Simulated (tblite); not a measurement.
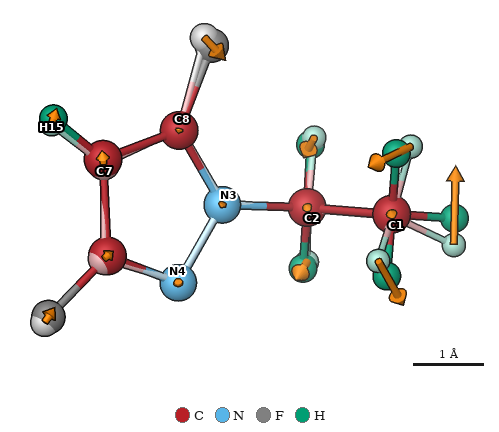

This is a relaxation of C$_{5}$H$_{6}$F$_{2}$N$_{2}$. The starting structure is drawn faded, the final one solid; orange arrows show the displacements, 3 times their true length. The two geometries are superimposed by the best rigid fit.

The picture is a ball-and-stick view, seen at a tilt.

Level of theory: tblite, GFN2-xTB geometry optimisation, gas phase. 

**Atoms of which element are displaced furthest, and by how much?**

Hydrogen: up to 0.39 Å, against 0.17 Å for fluorine.

**What did the optimiser do to the structure, and how much energy did it gain?**

The atom that moves furthest after the best rigid fit is an H atom (0.39 Å). By element the largest moves are H 0.39 Å, F 0.17 Å, C 0.07 Å, N 0.04 Å. Some distances before and after: C–H 1.122 → 1.086 Å, C–C 1.368 → 1.403 Å, C–F 1.365 → 1.330 Å, C–N 1.465 → 1.442 Å. Bond angles that change, for instance: N–C–H 115.0° → 106.8°, C–C–C 108.9° → 101.8°, C–C–H 103.6° → 110.6°. Among other motions, torsion angles change about C–C by about 25°. Over 46 geometry steps the energy falls by 52.2 kJ/mol.

Time and hardware: the GFN2-xTB geometry optimisation behind this (15 atoms in its input) took 0.2 s (wall time) on one thread of Arm Neoverse V2, with a peak memory of 0.18 GiB. The host was shared with other jobs, which can slow a run.
